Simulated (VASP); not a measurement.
## Os(0001), as cut: electronic structure

How does Os(0001) behave as a surface?

Main program and level: VASP 6.6.1; PBE; plane waves and PAW (Os).

### 1. Set-up

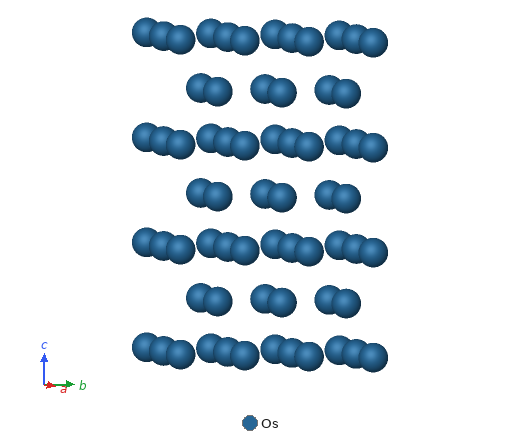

The starting structure, seen from the side, with the c axis up (osmium blue). 2×3×1 cells are drawn. Some periodic images of atoms are drawn too.

The cell holds 7 atoms: 7 Os. Its edges and angles: a = 2.740 Å, b = 2.740 Å, c = 30.979 Å, α = 90.0°, β = 90.0°, γ = 60.0°. Vacuum lies along c.

As a file:

```cif
data_structure
_symmetry_space_group_name_H-M 'P 1'
_symmetry_Int_Tables_number 1
_cell_length_a 2.7400
_cell_length_b 2.7400
_cell_length_c 30.9794
_cell_angle_alpha 90.000
_cell_angle_beta 90.000
_cell_angle_gamma 60.000
_cell_volume 201.42
loop_
_atom_site_label
_atom_site_type_symbol
_atom_site_fract_x
_atom_site_fract_y
_atom_site_fract_z
_atom_site_occupancy
Os1 Os 0.00000 0.00000 0.29052 1
Os2 Os 0.66667 0.66667 0.36034 1
Os3 Os 0.00000 0.00000 0.43017 1
Os4 Os 0.66667 0.66667 0.50000 1
Os5 Os 0.00000 0.00000 0.56983 1
Os6 Os 0.66667 0.66667 0.63966 1
Os7 Os 0.00000 0.00000 0.70948 1
```

### 2. Potential and states of the slab

A static run writes the electrostatic potential without exchange and correlation (LVHAR), which is flat in the vacuum and gives the level to count from. The dipole correction cancels the field that unlike faces would set up across the vacuum.

File INCAR:

```
SYSTEM = Os
PREC = Normal
ENCUT = 300
EDIFF = 1E-06
NELM = 120
ISMEAR = -1
SIGMA = 0.1
LREAL = .FALSE.
ALGO = Fast
GGA = PE
NBANDS = 46
LASPH = .TRUE.
LORBIT = 11
LWAVE = .FALSE.
LCHARG = .TRUE.
IDIPOL = 3
LDIPOL = .TRUE.
DIPOL = 0.5 0.5 0.5
LVHAR = .TRUE.
LVACPOTAV = .TRUE.
LELF = .TRUE.
NEDOS = 1500
```

File POSCAR:

```
Os
1.0
    2.7400000000      0.0000000000      0.0000000000
    1.3700000000      2.3729096064      0.0000000000
    0.0000000000      0.0000000000     30.9793800000
Os
7
Direct
    0.0000000000      0.0000000000      0.2905158205
    0.6666666667      0.6666666667      0.3603438803
    0.0000000000      0.0000000000      0.4301719402
    0.6666666667      0.6666666667      0.5000000000
    0.0000000000      0.0000000000      0.5698280598
    0.6666666667      0.6666666667      0.6396561197
    0.0000000000      0.0000000000      0.7094841795
```

File KPOINTS:

```
Automatic mesh
0
Gamma
18 18 1
0 0 0
```

PAW data sets: Os (PBE family, release 64).

Started as:

```sh
$ mpirun -np 2 vasp_std
```

The log of the run:

```text
[banner, memory and clock lines left out]
running    2 mpi-ranks, on    1 nodes
 distrk:  each k-point on    2 cores,    1 groups
 distr:  one band on    1 cores,    2 groups

 POSCAR found type information on POSCAR Os
 POSCAR found :  1 types and       7 ions
 LDA part: xc-table for (Slater+PW92), standard interpolation
 POSCAR, INCAR and KPOINTS ok, starting setup
 FFT: planning ... GRIDC
 FFT: planning ... GRID_SOFT
 FFT: planning ... GRID
 WAVECAR not read
 entering main loop
       N       E                     dE             d eps       ncg     rms          rms(c)
DAV:   1     0.263309100126E+03    0.26331E+03   -0.18070E+04  3468   0.689E+02
DAV:   2    -0.607752261928E+02   -0.32408E+03   -0.29907E+03  4058   0.286E+02
DAV:   3    -0.809496113945E+02   -0.20174E+02   -0.19043E+02  4012   0.633E+01
DAV:   4    -0.813825620316E+02   -0.43295E+00   -0.42904E+00  3958   0.952E+00
DAV:   5    -0.813906272265E+02   -0.80652E-02   -0.80588E-02  4098   0.107E+00    0.440E+01
RMM:   6    -0.776532050204E+02    0.37374E+01   -0.40308E+00  3523   0.828E+00    0.180E+01
RMM:   7    -0.113358463633E+03   -0.35705E+02   -0.13570E+01  4840   0.112E+01    0.506E+01
RMM:   8    -0.765948395700E+02    0.36764E+02   -0.50363E+00  4265   0.767E+00    0.422E+00
RMM:   9    -0.763722004276E+02    0.22264E+00   -0.76724E-01  3981   0.330E+00    0.198E+00
RMM:  10    -0.763430415256E+02    0.29159E-01   -0.12008E-01  3776   0.160E+00    0.148E+00
RMM:  11    -0.763283202676E+02    0.14721E-01   -0.24527E-02  3911   0.646E-01    0.948E-01
RMM:  12    -0.763235809487E+02    0.47393E-02   -0.18836E-02  3748   0.612E-01    0.468E-01
RMM:  13    -0.763218592500E+02    0.17217E-02   -0.42189E-03  3832   0.276E-01    0.271E-01
RMM:  14    -0.763217762681E+02    0.82982E-04   -0.76375E-04  4062   0.120E-01    0.245E-01
RMM:  15    -0.763215701553E+02    0.20611E-03   -0.21511E-04  3913   0.567E-02    0.198E-01
RMM:  16    -0.763214220419E+02    0.14811E-03   -0.14185E-04  3838   0.410E-02    0.124E-01
RMM:  17    -0.763213992629E+02    0.22779E-04   -0.43211E-05  3945   0.221E-02    0.682E-02
RMM:  18    -0.763214098665E+02   -0.10604E-04   -0.21012E-05  3935   0.153E-02    0.306E-02
RMM:  19    -0.763214311876E+02   -0.21321E-04   -0.11897E-05  3866   0.108E-02    0.492E-03
RMM:  20    -0.763214418924E+02   -0.10705E-04   -0.24219E-06  2808   0.612E-03    0.433E-03
RMM:  21    -0.763214538787E+02   -0.11986E-04   -0.88395E-07  2445   0.465E-03    0.270E-03
RMM:  22    -0.763214658377E+02   -0.11959E-04   -0.15607E-06  2673   0.390E-03    0.446E-03
RMM:  23    -0.763214688349E+02   -0.29972E-05   -0.23368E-07  2342   0.225E-03    0.483E-03
RMM:  24    -0.763214711569E+02   -0.23221E-05   -0.31489E-07  2252   0.131E-03    0.880E-04
RMM:  25    -0.763214713073E+02   -0.15033E-06   -0.49193E-08  1422   0.777E-04
|                                                                             |
|           W    W    AA    RRRRR   N    N  II  N    N   GGGG   !!!           |
|           W    W   A  A   R    R  NN   N  II  NN   N  G    G  !!!           |
|           W    W  A    A  R    R  N N  N  II  N N  N  G       !!!           |
|           W WW W  AAAAAA  RRRRR   N  N N  II  N  N N  G  GGG   !            |
|           WW  WW  A    A  R   R   N   NN  II  N   NN  G    G                |
|           W    W  A    A  R    R  N    N  II  N    N   GGGG   !!!           |
|                                                                             |
|     Did not find any points to average over, which means that no vacuum     |
|     field-free region was found. Please increase the size of  your cell     |
|     in the dimension of the dipole correction to obtain accurate            |
|     workfunction values.                                                    |
|                                                                             |

   1 F= -.76321471E+02 E0= -.76230628E+02  d E =-.181686E+00
```

Run time: 39 s. Hardware: 2 MPI ranks of Intel Xeon 6975P-C (Granite Rapids), shared host; peak memory 0.33 GiB; 76 s of CPU time.

Lines that name or quote the potential files are left out of all logs, and their timing lines are given in words.

Parts of OUTCAR (step 2):

```text
ion  position               nearest neighbor table
   1  0.000  0.000  0.291-   2 2.68   2 2.68   2 2.68
   2  0.667  0.667  0.360-   1 2.68   1 2.68   1 2.68   3 2.68   3 2.68   3 2.68
   3  0.000  0.000  0.430-   4 2.68   4 2.68   4 2.68   2 2.68   2 2.68   2 2.68
   4  0.667  0.667  0.500-   3 2.68   5 2.68   3 2.68   5 2.68   3 2.68   5 2.68
   5  0.000  0.000  0.570-   4 2.68   4 2.68   4 2.68   6 2.68   6 2.68   6 2.68
   6  0.667  0.667  0.640-   7 2.68   7 2.68   7 2.68   5 2.68   5 2.68   5 2.68
   7  0.000  0.000  0.709-   6 2.68   6 2.68   6 2.68

  LATTYP: Found a hexagonal cell.
 ALAT       =     2.7400000000
 C/A-ratio  =    11.3063430656

 Subroutine GETGRP returns: Found 12 space group operations
 (whereof 12 operations were pure point group operations)

The static configuration has the point symmetry D_3h.

 Found     37 irreducible k-points:

   k-points           NKPTS =     37   k-points in BZ     NKDIM =     37   number of bands    NBANDS=     46

   dimension x,y,z NGX =    12 NGY =   12 NGZ =  140
   dimension x,y,z NGXF=    24 NGYF=   24 NGZF=  280

   ENCUT  =  300.0 eV  22.05 Ry    4.70 a.u.   3.87  3.87 43.75*2*pi/ulx,y,z

   NELECT =      56.0000    total number of electrons

 k-points in reciprocal lattice and weights: Automatic mesh
   0.00000000  0.00000000  0.00000000       0.003
   0.05555556 -0.00000000  0.00000000       0.019
   0.11111111 -0.00000000  0.00000000       0.019
   0.16666667  0.00000000  0.00000000       0.019
   0.22222222  0.00000000  0.00000000       0.019
   0.27777778  0.00000000  0.00000000       0.019
   0.33333333  0.00000000  0.00000000       0.019
   0.38888889  0.00000000  0.00000000       0.019
   0.44444444  0.00000000  0.00000000       0.019
[...]
-0.38888889  0.27777778  0.00000000       0.037
  -0.33333333  0.33333333  0.00000000       0.006

 dipolmoment           0.000000      0.000000     -0.000000 electrons x Angstroem

 average (electrostatic) potential at core
       1 -50.5837       2 -51.0185       3 -50.8908       4 -50.9061       5 -50.8908
       6 -51.0185       7 -50.5837

 E-fermi :   1.8667

 k-point     1 :       0.0000    0.0000    0.0000
  band No.  band energies     occupation
    ...
     28       0.6194      1.99999
     29       0.6194      1.99999
     30       1.2995      1.99314
     31       1.2995      1.99314
     32       1.7728      1.43786
     33       2.0821      0.20793
     34       2.0821      0.20792
     35       2.1476      0.11367
     36       2.8050      0.00017
     37       2.8050      0.00017
    ...

 k-point     2 :       0.0556   -0.0000    0.0000
  band No.  band energies     occupation
    ...
     29       0.5664      2.00000
     30       1.1896      1.99771
     31       1.2570      1.99551
     32       1.5671      1.90482
     33       1.6298      1.82880
     34       2.0456      0.28639
     35       2.1414      0.12052
     36       2.7830      0.00021
     37       2.8984      0.00007
     38       3.3031      0.00000
    ...

 k-point     3 :       0.1111   -0.0000    0.0000
  band No.  band energies     occupation
    ...
     30       0.7733      1.99996
     31       1.1280      1.99876
     32       1.1781      1.99796
     33       1.5048      1.94780
     34       1.9614      0.55893
     35       2.2459      0.04409
     36       2.7258      0.00037
     37       3.1323      0.00001
     38       3.3052      0.00000
     39       3.6172      0.00000
    ...

  Total       -3.1867773     -3.1867773     -1.9488123     -0.0000000     -0.0000000     -0.0000000
  in kB      -25.3488239    -25.3488239    -15.5015855     -0.0000000     -0.0000000     -0.0000000
  external PRESSURE =     -22.0664111 kB  Pullay stress =       0.0000000 kB

  energy-cutoff  :      300.00
  volume of cell :      201.42
      direct lattice vectors                 reciprocal lattice vectors
     2.740000000  0.000000000  0.000000000     0.364963504 -0.210711777  0.000000000
     1.370000000  2.372909606  0.000000000     0.000000000  0.421423554  0.000000000
     0.000000000  0.000000000 30.979380000     0.000000000  0.000000000  0.032279536

 POSITION                                       TOTAL-FORCE (eV/Angst)
 -----------------------------------------------------------------------------------
      0.00000      0.00000      9.00000         0.000000      0.000000      0.758758
      2.74000      1.58194     11.16323        -0.000000      0.000000     -0.844118
      0.00000      0.00000     13.32646         0.000000     -0.000000     -0.292755
      2.74000      1.58194     15.48969        -0.000000     -0.000000      0.000000
      0.00000      0.00000     17.65292        -0.000000     -0.000000      0.292755
      2.74000      1.58194     19.81615        -0.000000     -0.000000      0.844118
      0.00000      0.00000     21.97938         0.000000      0.000000     -0.758758
 -----------------------------------------------------------------------------------
    total drift:                                0.000000      0.000000     -0.000000

  FREE ENERGIE OF THE ION-ELECTRON SYSTEM (eV)
  ---------------------------------------------------
  free  energy   TOTEN  =       -76.3214713073 eV

  energy  without entropy=      -76.1397849767  energy(sigma->0) =      -76.23062814

 vacuum level on the upper side and lower side of the slab         7.245         7.245

 total charge
# of ion       s       p       d       tot
------------------------------------------
    1        0.647   0.589   5.959   7.195
    2        0.657   0.771   6.058   7.487
    3        0.662   0.781   6.081   7.524
    4        0.662   0.782   6.077   7.521
    5        0.662   0.781   6.081   7.524
    6        0.657   0.771   6.058   7.487
    7        0.647   0.589   5.959   7.195
--------------------------------------------------
tot          4.594   5.064  42.274  51.932

[... 3 further parts left out ...]
```

This step gave:

* electronic cycles: 25
* electrons: 56
* free energy (TOTEN): -76.3215 eV
* energy at zero smearing: -76.2306 eV
* Fermi energy: 1.867 eV
* metallic: yes
* DOS at the Fermi level: 5.511 states/eV/cell
* dipole moment: 0, 0, 0 e·Å
* vacuum levels: 7.245, 7.245 eV
* work functions of the upper and lower face: 5.378, 5.378 eV

The density of states has structure finer than the step of the table below, so its rows give means over 2 eV, whole bins alone (the curve runs from -11.7 to 7.89 eV). Peaks (eV: height): total -6.2: 7.02, -4.7: 9.11, -2.4: 12.1, 1.8: 10.00; Os s -7.4: 1.43, 5.8: 0.386, 7.5: 0.546; Os p -5.7: 0.627, -4.7: 0.943, -2.2: 1.19, 6.5: 0.674; Os d -4.7: 7.18, -2.4: 9.95, 1.8: 9.23.

Means over bins of 0.075 eV. The density of states by energy, zero at the Fermi level; means over each step; values in states/eV/cell:

| energy (eV) | total | Os s | Os p | Os d |
| --- | --- | --- | --- | --- |
| -10 | 0.300 | 0.229 | 0.0212 | 0.00542 |
| -8 | 2.11 | 0.850 | 0.183 | 0.867 |
| -6 | 6.24 | 0.768 | 0.504 | 4.52 |
| -4 | 7.63 | 0.235 | 0.706 | 6.21 |
| -2 | 8.96 | 0.180 | 0.887 | 7.29 |
| 0 | 5.73 | 0.0703 | 0.379 | 4.83 |
| 2 | 7.12 | 0.110 | 0.256 | 6.44 |
| 4 | 2.13 | 0.166 | 0.415 | 1.27 |
| 6 | 2.51 | 0.280 | 0.513 | 0.753 |

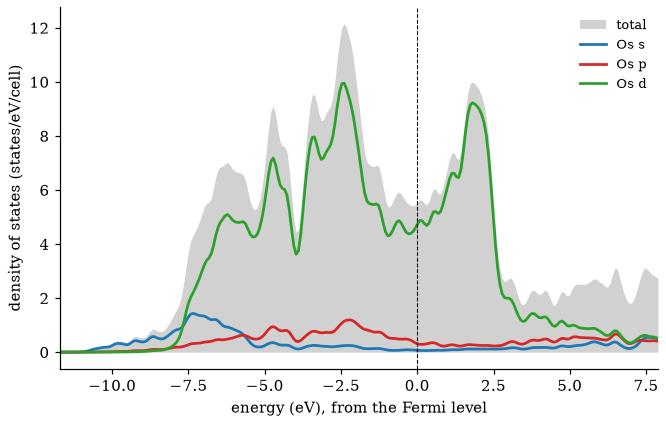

Density of states against energy.

The planar average of the electrostatic potential oscillates, so the rows of the table below give means over windows of 2.21 Å about each position, cut where the curve ends. Its maxima inside the range that stand out by 2 % of the span (Å: eV): 10.1: -2.68, 12.3: -2.96, 14.4: -2.94, 16.6: -2.94, 18.7: -2.96, 20.9: -2.68. Its minima: 9.0: -14.8, 11.2: -15.5, 13.3: -15.4, 15.5: -15.4, 17.7: -15.4, 19.8: -15.5, 22.0: -14.8.

Zero at the Fermi level. Table of planar average of the electrostatic potential by height; means over each step:

| height (Å) | planar average of the electrostatic potential (eV) |
| --- | --- |
| 1.10 | 5.38 |
| 3.31 | 5.38 |
| 5.53 | 5.35 |
| 7.73 | -0.642 |
| 9.95 | -9.30 |
| 12.16 | -9.57 |
| 14.37 | -9.54 |
| 16.57 | -9.54 |
| 18.79 | -9.57 |
| 21.00 | -9.32 |
| 23.21 | -0.989 |
| 25.41 | 5.35 |
| 27.62 | 5.38 |
| 29.84 | 5.38 |

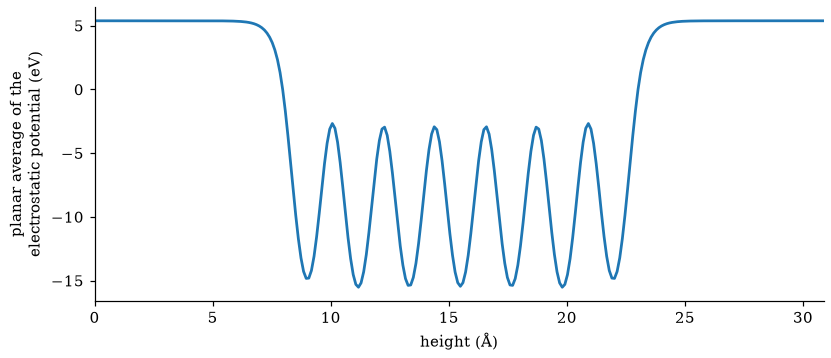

Planar average of the electrostatic potential, plotted against height.

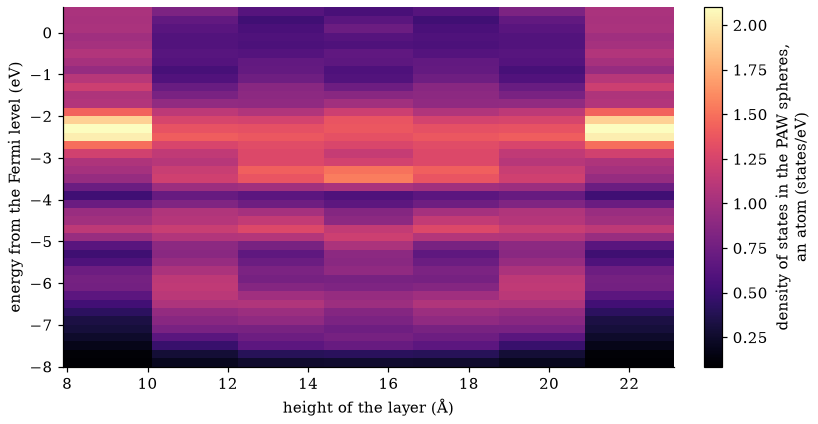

Density of states in the PAW spheres, an atom over height of the layer and energy from the Fermi level.

Force by atom:

| atom | x (eV/Å) | y (eV/Å) | z (eV/Å) | size |
| --- | --- | --- | --- | --- |
| Os1 | 0.000 | 0.000 | 0.759 | 0.759 |
| Os2 | 0.000 | 0.000 | -0.844 | 0.844 |
| Os3 | 0.000 | 0.000 | -0.293 | 0.293 |
| Os4 | 0.000 | 0.000 | 0.000 | 0.000 |
| Os5 | 0.000 | 0.000 | 0.293 | 0.293 |
| Os6 | 0.000 | 0.000 | 0.844 | 0.844 |
| Os7 | 0.000 | 0.000 | -0.759 | 0.759 |

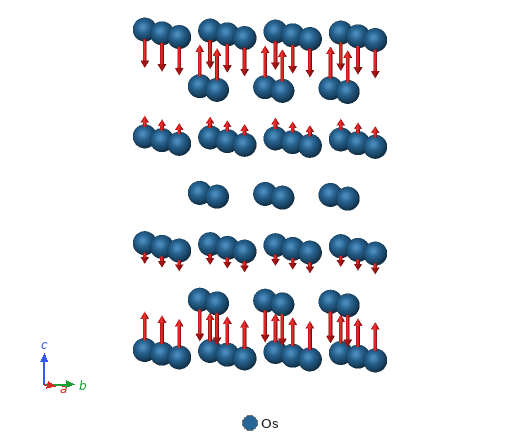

Force as arrows, the longest 0.844 eV/Å. 2×3×1 cells are drawn. Some periodic images of atoms are drawn too.

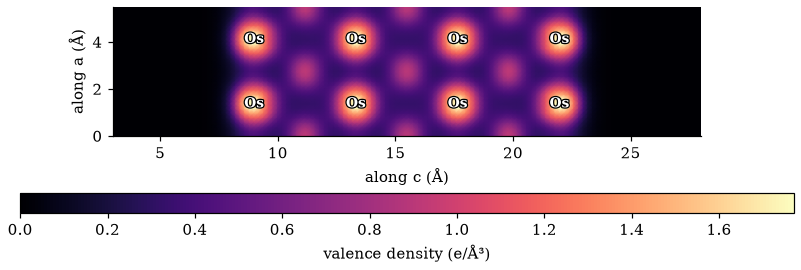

Valence density in the ca plane at fractional y = 0.000, with atoms of Os within 0.2 Å of it. It is the smooth field of the valence electrons, not physical close to the nuclei. The map starts off the cell's origin, so that atoms lie inside it. The far vacuum is left out of the map.

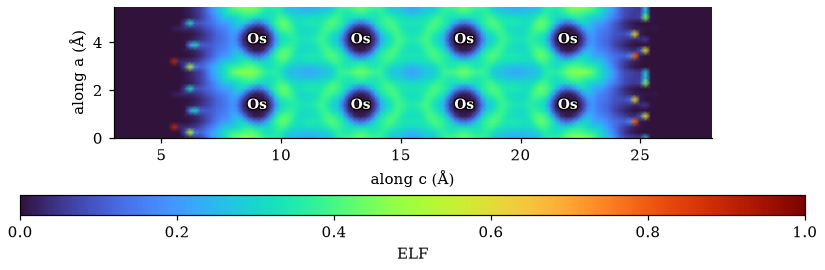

ELF in the ca plane at fractional y = 0.000, with atoms of Os within 0.2 Å of it. It is the smooth field of the valence electrons, not physical close to the nuclei. The map starts off the cell's origin, so that atoms lie inside it. The far vacuum is left out of the map.

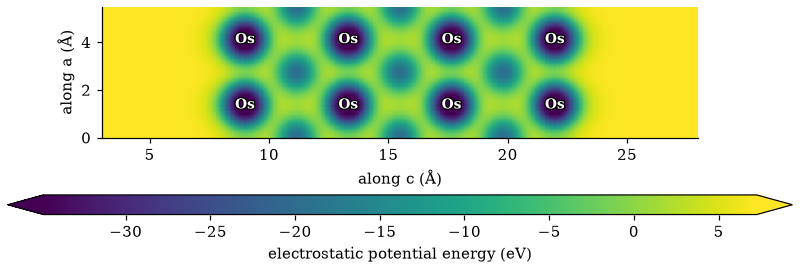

Electrostatic potential energy in the ca plane at fractional y = 0.000, with atoms of Os within 0.2 Å of it. With pseudopotentials it is smooth inside the atoms' cores, unlike the true potential. The map starts off the cell's origin, so that atoms lie inside it. The far vacuum is left out of the map.

The map of layer states is cut here 0.5 eV above the Fermi level, so it leaves out the states above that.

The vacuum level lies 5.38 eV above the Fermi level at the upper face; both faces agree, as the slab has next to no dipole.

The program found no field-free point at its default tolerance, but its printed level agrees with the flat part of the planar average.

On this mesh the fine structure of the density of states is sampling noise, and high empty states may be cut by the number of bands.

### 3. Derived quantities

This step: slab, PBE; plane waves and PAW (VASP 6.6.1).

No new run; the numbers come from the runs before.

### 4. Summary of results

| Property | Result |
| --- | --- |
| work function of the clean slab | 5.38 eV |

The work function is 5.38 eV at both faces. Spin-orbit coupling is left out, which matters for the heavy elements here. No atom was relaxed. The cell in the plane was kept as given and was not relaxed here.

[Lines on the potential files, build, host, timing and source positions are cut from VASP's logs without a mark.]

[Logs are printed without paths, hosts, clocks, repeated set-up lines and the standing remarks that a program may print on its own settings, such as how far it seeks lower states.]

[Hosts, paths, dates, database ids (printed as entryN), source tags and the programs' standing remarks are cut or masked in the printed files.]

[Runs that stopped without an error message from VASP are left out.]

[In band tables of VASP the shares of atoms and orbitals are scaled to a sum of 1 inside the atoms' spheres.]
